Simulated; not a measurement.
# Simulated STM of Ta(100)-c(2x2)-Pb, hollow site, part 2 of 3

Aim: Tersoff-Hamann images and vacuum spectra of Ta(100)-c(2x2)-Pb, hollow site.

Plane-wave DFT, PBEsol, built-in PAW (the session's first sound run).

So far, work function, upper face (eV): step 2 (relaxation) 4.56.

## 3. Images and spectra

This step: plane-wave DFT, PBEsol, built-in PAW; Tersoff-Hamann images.

In the Tersoff-Hamann model the current follows the density of the states between the Fermi level and the bias, at the tip's place. That density is a faint tail, so the mesh is dense, empty bands are added and converged tightly, and narrow windows give the spectrum.

input.yaml

```yaml
crystal:
  lattice:
    - [4.6810468915, 0.0, 0.0]
    - [0.0, 4.6810468915, 0.0]
    - [0.0, 0.0, 25.835169068]
  atoms:
    - { symbol: Ta, position: [0.0, 0.0, 0.3290088785] }
    - { symbol: Ta, position: [0.5, 0.5, 0.3290088785] }
    - { symbol: Ta, position: [0.0, 0.5, 0.3930688424] }
    - { symbol: Ta, position: [0.5, 0.0, 0.3930688424] }
    - { symbol: Ta, position: [0.0, 0.0, 0.4552918654] }
    - { symbol: Ta, position: [0.5, 0.5, 0.4552918654] }
    - { symbol: Ta, position: [0.0, 0.5, 0.5184709789] }
    - { symbol: Ta, position: [0.5, 0.0, 0.5197072432] }
    - { symbol: Ta, position: [0.0, 0.0, 0.5773761249] }
    - { symbol: Ta, position: [0.5, 0.5, 0.5773761249] }
    - { symbol: Pb, position: [0.5, 0.0, 0.6458269281] }
kpoints:
  mp_grid: { grid: [14, 14, 1] }
hamiltonian:
  xc: pbesol
scf:
  occupations: { method: fermi_dirac, width: 0.05 }
  convergence: { dr2_threshold: 1.0e-09 }
  n_extra_bands: 23
efield:
  axis: 3
  dipole_correction: true
  ramp_position: 0.97
  ramp_width: 0.06
output:
  band_densities:
    - { e_range: [-0.3, 0] }
    - { e_range: [-1.0, 0] }
    - { e_range: [-2.0, 0] }
    - { e_range: [0, 0.3] }
    - { e_range: [0, 1.0] }
    - { e_range: [0, 2.0] }
    - { e_range: [-2.0, -1.8] }
    - { e_range: [-1.8, -1.6] }
    - { e_range: [-1.6, -1.4] }
    - { e_range: [-1.4, -1.2] }
    - { e_range: [-1.2, -1.0] }
    - { e_range: [-1.0, -0.8] }
    - { e_range: [-0.8, -0.6] }
    - { e_range: [-0.6, -0.4] }
    - { e_range: [-0.4, -0.2] }
    - { e_range: [-0.2, 0.0] }
    - { e_range: [0.0, 0.2] }
    - { e_range: [0.2, 0.4] }
    - { e_range: [0.4, 0.6] }
    - { e_range: [0.6, 0.8] }
    - { e_range: [0.8, 1.0] }
    - { e_range: [1.0, 1.2] }
    - { e_range: [1.2, 1.4] }
    - { e_range: [1.4, 1.6] }
    - { e_range: [1.6, 1.8] }
    - { e_range: [1.8, 2.0] }
  band_residual_tolerance: 0.0001
  dos: { projected: true, e_range: [-5, 4] }
  write_potential: true
  write_density: true
  volumetric_format: npy
```

On the command line:

```sh
dft run input.yaml --threads 4 --pin off --max-ram 6144MiB --backend cpu --events-out ev --progress --plain --runs-dir out
```

Numbers of over 12 decimals in the logs are rounded to 6 here.

What it wrote:

```text
[...]
Crystal: 11 atoms, lattice volume = 566.105 Å³
Basis set: ecut = 420 eV, 11039 PW (Γ)
Bands: 95, of which v1, the nominal top of the filled ones, is band 72 counted from 1 (71 counted from 0)
Symmetry: 8 space group operations
[...]
k-points: 36 of 196
[...]
SCF iter   1: F=—  HF=-109813.170050 eV  |F-HF|=—  |Δ(HF+E_count)|=         —  Δρ=6.86e-3  dr2=5.12e0  ethr=1.77e-3  p=-0.054 e·Å  D=-1.74e-2 V/Å  ΔV_dip=0.45 eV  dr2_dipole=1.30e0  V_vac-E_F(+/−)=4.74/4.29 eV  ⟨swp⟩=8.8  Hψ=17430  notcnv=0  defer=79
[...]
SCF iter  10: F=-109813.021543 eV  HF=-109813.021543 eV  |F-HF|=7.28e-11  |Δ(HF+E_count)|=   2.36e-9  Δρ=1.94e-7  dr2=8.77e-10  ethr=1.00e-12  p=-0.061 e·Å  D=-1.95e-2 V/Å  ΔV_dip=0.50 eV  dr2_dipole=6.33e-11  V_vac-E_F(+/−)=4.59/4.09 eV  ⟨swp⟩=20.2  Hψ=16689  notcnv=0
SCF 1 converged in 10 iterations: F = -109813.021543 eV  dr2 = 8.77e-10
[...]
WARN: The output density's exchange-correlation potential varies sharply where the density is thin. Do not read a vacuum level from v_tot or v_xc, or from such a field of the output density. On a cell that repeats whose density bears no net charge and no dipole along the vacuum's axis use v_es (v_loc + v_h of the components); under efield.dipole_correction with no amplitude use v_es + v_field, which holds any externa [...]
SCF converged after 10 iterations
Free energy (F): -109813.021543 eV
[...]
Internal energy: -109812.944808 eV  (E = F + TS)
E sigma→0 (E₀):  -109812.983175 eV
Entropy (-TS):   -0.076735 eV (-6.976 meV/atom)
Fermi energy:    3.834456 eV
Dipole field:    D = -0.019514 V/Å  (p = -0.061049 e·Å, saw-weighted, corrected)
Work function:   Φ+ = 4.5910 eV   Φ− = 4.0868 eV
[...]
--- Band table (eV; the first three rows and the last of 36) ---
  k-point 0: bands = [... 68 lower, 4.3215, 4.3215, 4.4587, 4.4587, 4.4649, 4.5937, 4.5937, 4.8644, ... 19 higher]
  k-point 1: bands = [... 68 lower, 4.1778, 4.2739, 4.3840, 4.3904, 4.4101, 4.4446, 4.5949, 4.8866, ... 19 higher]
  k-point 2: bands = [... 68 lower, 3.9284, 4.0323, 4.0927, 4.1974, 4.2078, 4.3557, 4.6120, 4.7859, ... 19 higher]
  k-point 35: bands = [... 68 lower, 3.4258, 3.4830, 3.5645, 3.5645, 4.2629, 4.2898, 4.2898, 4.3815, ... 19 higher]
--- Band densities, each state counted as filled ---
  window                                       electrons  max residual (eV)  cut levels
  e_range: [-0.3, 0]                            3.377551             3.7e-6           0
  e_range: [-1, 0]                             14.602041             3.7e-6           0
  e_range: [-2, 0]                             29.214286             3.7e-6           0
  e_range: [0, 0.3]                             2.816327             4.2e-5           0
  e_range: [0, 1]                              11.979592             4.9e-5           0
  e_range: [0, 2]                              20.163265             4.9e-5           0
  e_range: [-2, -1.8]                           1.836735             2.7e-6           0
  e_range: [-1.8, -1.6]                         2.265306             2.9e-6           0
  e_range: [-1.6, -1.4]                         3.632653             3.1e-6           0
  e_range: [-1.4, -1.2]                         3.306122             3.1e-6           0
  e_range: [-1.2, -1]                           3.571429             3.0e-6           0
  e_range: [-1, -0.8]                           3.142857             3.0e-6           0
  e_range: [-0.8, -0.6]                         3.061224             3.0e-6           0
  e_range: [-0.6, -0.4]                         3.520408             3.0e-6           1
  e_range: [-0.4, -0.2]                         2.540816             2.9e-6           1
  e_range: [-0.2, 0]                            2.336735             3.7e-6           0
  e_range: [0, 0.2]                             1.877551             4.2e-5           0
  e_range: [0.2, 0.4]                           2.653061             4.9e-5           0
  e_range: [0.4, 0.6]                           2.714286             4.7e-5           0
  e_range: [0.6, 0.8]                           3.132653             3.5e-5           0
  e_range: [0.8, 1]                             1.602041             3.2e-5           0
  e_range: [1, 1.2]                             1.163265             2.7e-5           0
  e_range: [1.2, 1.4]                           1.683673             2.8e-5           0
  e_range: [1.4, 1.6]                           1.469388             2.8e-5           0
  e_range: [1.6, 1.8]                           1.714286             3.4e-5           0
  e_range: [1.8, 2]                             2.153061             3.4e-5           0
```

Elapsed: 98 s, on 4 threads of Arm Neoverse V1, shared host; peak memory 2.5 GiB.

The column dr2 measures how far the density is from self-consistency, as an energy; F and HF (Harris–Foulkes) agree once it is small.

This step gave:

| Quantity | Value |
| --- | --- |
| energy at zero smearing | -109812.9832 eV |
| work function, upper face | 4.591 eV |
| work function, lower face | 4.087 eV |
| dipole along the normal | -0.06105 e·Å |
| decay constant at -0.3 V | 1.275 Å⁻¹ |
| decay constant at -1 V | 1.299 Å⁻¹ |
| decay constant at -2 V | 1.317 Å⁻¹ |
| decay constant at +0.3 V | 1.244 Å⁻¹ |
| decay constant at +1 V | 1.176 Å⁻¹ |
| decay constant at +2 V | 0.9428 Å⁻¹ |
| step between the vacuum levels | 0.5041 eV |

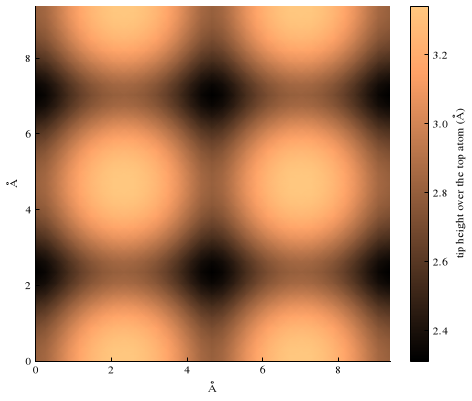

Tip height over the top atom over a1 and a2. Constant current at the density 1.877e-05 e/Å^3, sample bias +0.3 V. The cell is repeated, with its origin at the lower left corner.

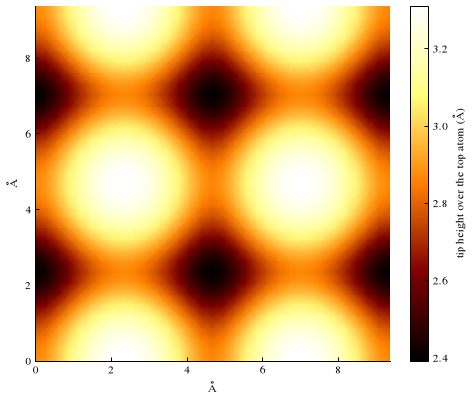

Tip height over the top atom over a1 and a2. Constant current at the density 1.486e-04 e/Å^3, sample bias -1 V. The cell is repeated, with its origin at the lower left corner.

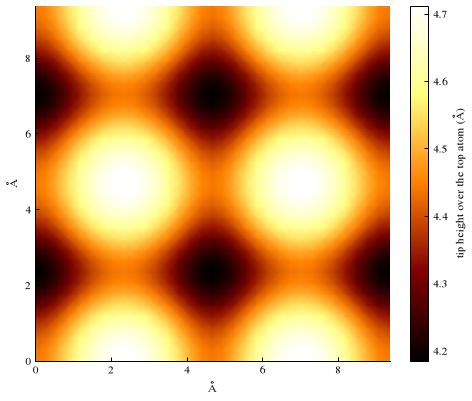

Tip height over the top atom over a1 and a2. Constant current at the density 3.043e-06 e/Å^3, sample bias -1 V. The cell is repeated, with its origin at the lower left corner.

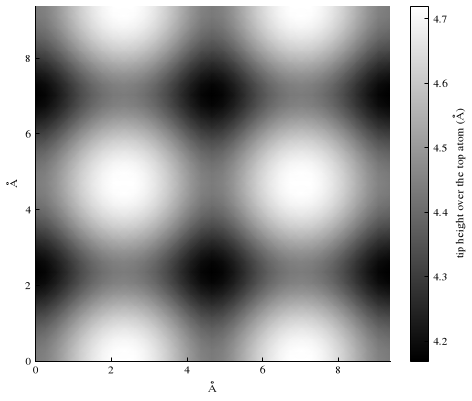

Tip height over the top atom over a1 and a2. Constant current at the density 4.707e-06 e/Å^3, sample bias -2 V. The cell is repeated, with its origin at the lower left corner.

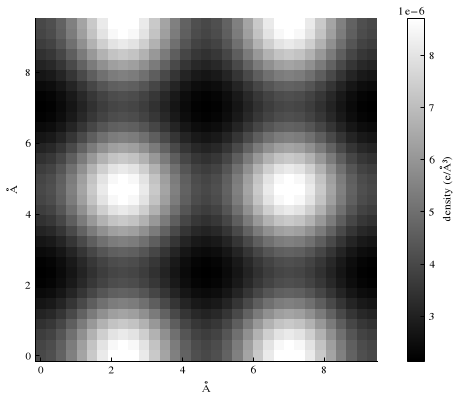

Density over a1 and a2. Constant height 4.5 Å over the top atom, sample bias -2 V. The cell is repeated, with its origin at the lower left corner.

The local density of states 4 A over the top atom by energy, zero at the Fermi level; values in e/(Å³ eV):

| energy (eV) | mean over the cell | over Pb (atom 11) | over Ta (atom 9) |
| --- | --- | --- | --- |
| -1.90 | 8.8e-6 | 1.7e-5 | 7.4e-6 |
| -1.70 | 5.6e-6 | 1.2e-5 | 4.4e-6 |
| -1.50 | 5.8e-6 | 1.3e-5 | 4.5e-6 |
| -1.30 | 5.9e-6 | 1.4e-5 | 4.3e-6 |
| -1.10 | 6.4e-6 | 1.5e-5 | 4.7e-6 |
| -0.90 | 8.1e-6 | 1.6e-5 | 7.0e-6 |
| -0.70 | 9.1e-6 | 1.6e-5 | 8.6e-6 |
| -0.50 | 1.6e-5 | 3.0e-5 | 1.3e-5 |
| -0.30 | 1.4e-5 | 3.0e-5 | 1.0e-5 |
| -0.10 | 9.5e-6 | 1.9e-5 | 7.6e-6 |
| 0.10 | 5.8e-6 | 1.2e-5 | 4.5e-6 |
| 0.30 | 6.6e-6 | 1.2e-5 | 6.4e-6 |
| 0.50 | 6.8e-6 | 1.4e-5 | 5.9e-6 |
| 0.70 | 1.0e-5 | 2.5e-5 | 7.9e-6 |
| 0.90 | 1.1e-5 | 2.7e-5 | 7.8e-6 |
| 1.10 | 9.6e-6 | 2.3e-5 | 7.7e-6 |
| 1.30 | 2.1e-5 | 5.1e-5 | 1.5e-5 |
| 1.50 | 4.4e-5 | 9.5e-5 | 3.5e-5 |
| 1.70 | 1.0e-4 | 2.0e-4 | 8.2e-5 |
| 1.90 | 1.8e-4 | 3.5e-4 | 1.5e-4 |

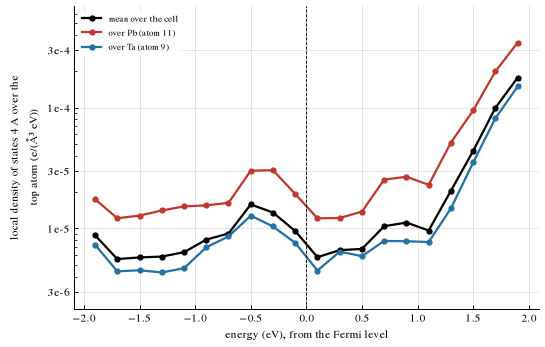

Local density of states 4 A over the top atom, plotted against energy.

States from 0 to 0.3 eV. Table of planar mean of the window's density by height over the top atom:

| height over the top atom (Å) | planar mean of the window's density (e/Å³) |
| --- | --- |
| 1.50 | 6.8e-4 |
| 1.75 | 3.9e-4 |
| 2.00 | 2.2e-4 |
| 2.25 | 1.2e-4 |
| 2.50 | 6.4e-5 |
| 2.75 | 3.5e-5 |
| 3.00 | 1.9e-5 |
| 3.25 | 1.0e-5 |
| 3.50 | 5.4e-6 |
| 3.75 | 2.9e-6 |
| 4.00 | 1.6e-6 |
| 4.25 | 8.4e-7 |
| 4.50 | 4.5e-7 |
| 4.75 | 2.4e-7 |
| 5.00 | 1.3e-7 |
| 5.25 | 7.0e-8 |
| 5.50 | 3.8e-8 |
| 5.75 | 2.0e-8 |
| 6.00 | 1.1e-8 |
| 6.25 | 5.9e-9 |
| 6.50 | 3.2e-9 |
| 6.75 | 1.7e-9 |
| 7.00 | 8.5e-10 |
| 7.25 | 4.1e-10 |

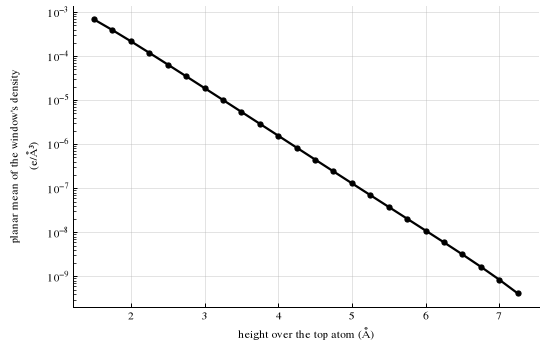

Planar mean of the window's density, plotted against height over the top atom.

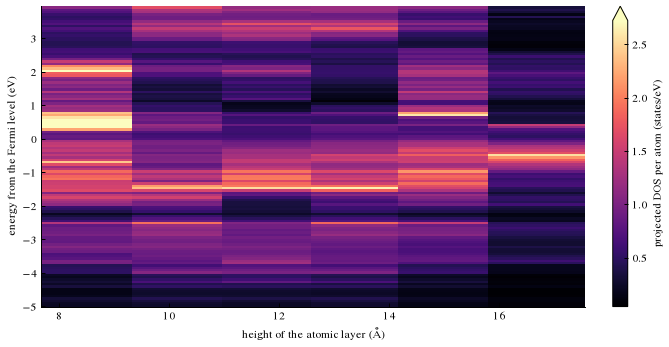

Projected DOS per atom over height of the atomic layer and energy from the Fermi level. Layers: Ta2 Ta2 Ta2 Ta2 Ta2 Pb from below.

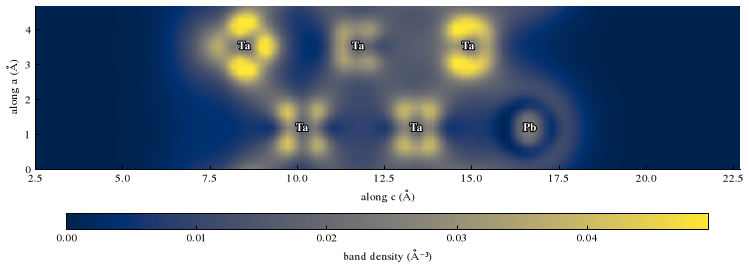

Band density in the ca plane at fractional y = 0.000, with atoms of Ta and Pb within 0.2 Å of it. The map starts off the cell's origin, so that atoms lie inside it. The far vacuum is left out of the map.

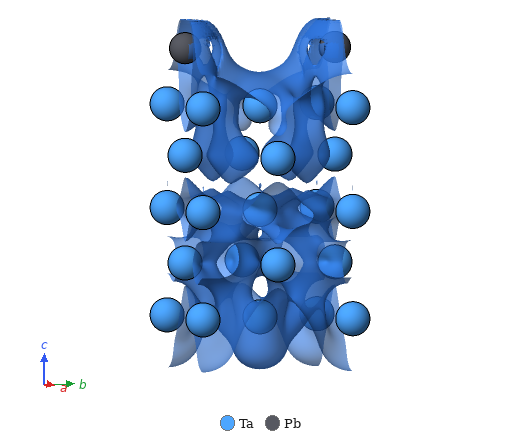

Surface of band density = 0.012 Å⁻³, which holds about 70 % of the integral of its size.

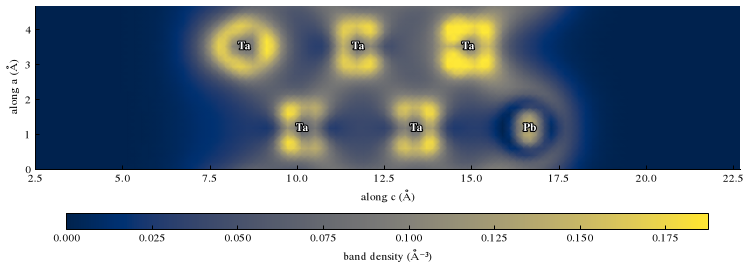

Band density in the ca plane at fractional y = 0.000, with atoms of Ta and Pb within 0.2 Å of it. The map starts off the cell's origin, so that atoms lie inside it. The far vacuum is left out of the map.

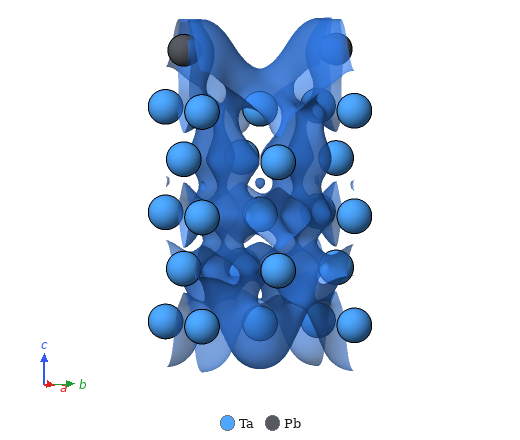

Surface of band density = 0.053 Å⁻³, which holds about 70 % of the integral of its size.

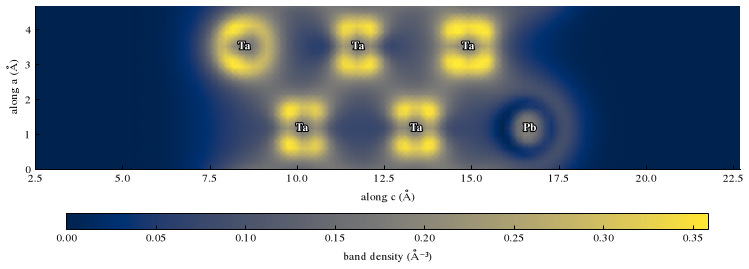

Band density in the ca plane at fractional y = 0.000, with atoms of Ta and Pb within 0.2 Å of it. The map starts off the cell's origin, so that atoms lie inside it. The far vacuum is left out of the map.

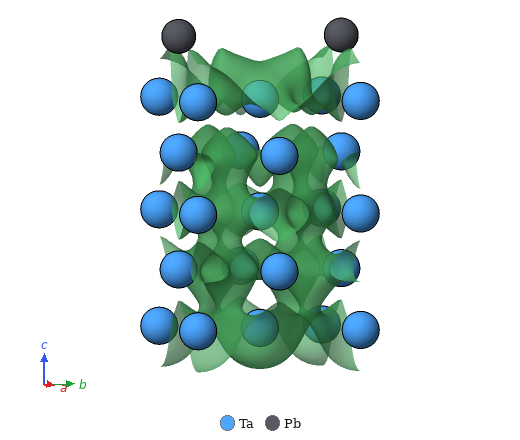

Surface of band density = 0.11 Å⁻³, which holds about 70 % of the integral of its size.

By hand: a state at energy E under a flat barrier decays with κ = 0.512 √(barrier in eV) Å⁻¹. For the window at +0.3 V the mean barrier is 4.59 − (+0.15) = 4.44 eV, so κ = 1.08 Å⁻¹ for states at the zone centre; the fit gives 1.24 Å⁻¹. It is larger, as for states with momentum along the surface, which decay faster.

Over the biases and setpoints the corrugation runs from 0.53 to 1.5 Å.

## 4. Another functional: hamiltonian.xc = "rpbe"

This step: plane-wave DFT, RPBE, built-in PAW; Tersoff-Hamann images, but for the change named below.

The geometry is kept and the functional is RPBE; other changes against the main runs: but for the change named below files.

input.yaml, the sections that differ from step 3:

```yaml
hamiltonian:
  xc: rpbe
output:
  band_densities: [{ e_range: [-1.0, 0] }, { e_range: [0, 1.0] }]
  write_potential: true
  write_density: true
  volumetric_format: npy
# crystal, kpoints, scf, efield: as in step 3
```

What it wrote:

```text
[...]
Crystal: 11 atoms, lattice volume = 566.105 Å³
Basis set: ecut = 420 eV, 11039 PW (Γ)
Bands: 95, of which v1, the nominal top of the filled ones, is band 72 counted from 1 (71 counted from 0)
Symmetry: 8 space group operations
[...]
k-points: 36 of 196
[...]
SCF iter   1: F=—  HF=-111363.952297 eV  |F-HF|=—  |Δ(HF+E_count)|=         —  Δρ=6.77e-3  dr2=4.73e0  ethr=1.77e-3  p=-0.054 e·Å  D=-1.74e-2 V/Å  ΔV_dip=0.45 eV  dr2_dipole=1.24e0  V_vac-E_F(+/−)=4.48/4.03 eV  ⟨swp⟩=8.9  Hψ=17404  notcnv=0  defer=83
[...]
SCF iter  11: F=-111363.818638 eV  HF=-111363.818638 eV  |F-HF|=2.62e-10  |Δ(HF+E_count)|=   1.70e-9  Δρ=1.22e-7  dr2=2.09e-10  ethr=1.00e-12  p=-0.062 e·Å  D=-1.97e-2 V/Å  ΔV_dip=0.51 eV  dr2_dipole=1.22e-12  V_vac-E_F(+/−)=4.39/3.88 eV  ⟨swp⟩=15.2  Hψ=13119  notcnv=0
SCF 1 converged in 11 iterations: F = -111363.818638 eV  dr2 = 2.09e-10
[...]
SCF converged after 11 iterations
Free energy (F): -111363.818638 eV
[...]
Internal energy: -111363.742199 eV  (E = F + TS)
E sigma→0 (E₀):  -111363.780418 eV
Entropy (-TS):   -0.076438 eV (-6.949 meV/atom)
Fermi energy:    4.064125 eV
Dipole field:    D = -0.019718 V/Å  (p = -0.061686 e·Å, saw-weighted, corrected)
Work function:   Φ+ = 4.3899 eV   Φ− = 3.8805 eV
[...]
--- Band table (eV; the first three rows and the last of 36) ---
  k-point 0: bands = [... 68 lower, 4.5635, 4.5635, 4.6778, 4.6778, 4.7192, 4.8256, 4.8256, 5.1185, ... 19 higher]
  k-point 1: bands = [... 68 lower, 4.4183, 4.5150, 4.6010, 4.6093, 4.6591, 4.6750, 4.8422, 5.1285, ... 19 higher]
  k-point 2: bands = [... 68 lower, 4.1580, 4.2713, 4.3189, 4.4129, 4.4506, 4.5980, 4.8581, 5.0289, ... 19 higher]
  k-point 35: bands = [... 68 lower, 3.6647, 3.7243, 3.8037, 3.8037, 4.4875, 4.5090, 4.5090, 4.6103, ... 19 higher]
--- Band densities, each state counted as filled ---
  window                                       electrons  max residual (eV)  cut levels
  e_range: [-1, 0]                             14.887755             3.6e-6           0
  e_range: [0, 1]                              11.816327             4.5e-4           0
```

The job ended after 91 s (4 threads; peak memory 2.5 GiB).

Numbers from this step:

```yaml
energy_at_zero_smearing: -111363.7804 eV
work_function_upper_face: 4.390 eV
work_function_lower_face: 3.881 eV
dipole_along_the_normal: -0.06169 e·Å
decay_constant_at_minus_1_v: 1.268 Å⁻¹
decay_constant_at_plus_1_v: 1.135 Å⁻¹
step_between_the_vacuum_levels: 0.5094 eV
```

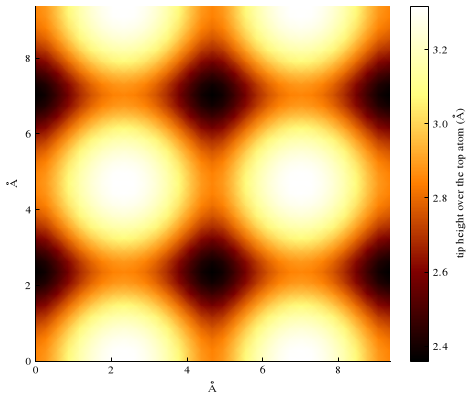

Tip height over the top atom over a1 and a2. Constant current at the density 1.757e-04 e/Å^3, sample bias -1 V. The cell is repeated, with its origin at the lower left corner.

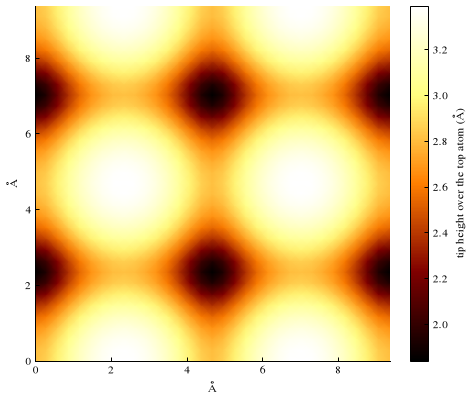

Tip height over the top atom over a1 and a2. Constant current at the density 1.021e-04 e/Å^3, sample bias +1 V. The cell is repeated, with its origin at the lower left corner.

The work function comes to 4.39 eV, -0.20 eV from the first level.

[end of part 2 of 3]

[Logs are printed without paths, hosts, clocks, repeated set-up lines and the standing remarks that a program may print on its own settings, such as how far it seeks lower states.]

[Hosts, paths, dates, database ids (printed as entryN), source tags and the programs' standing remarks are cut or masked in the printed files.]
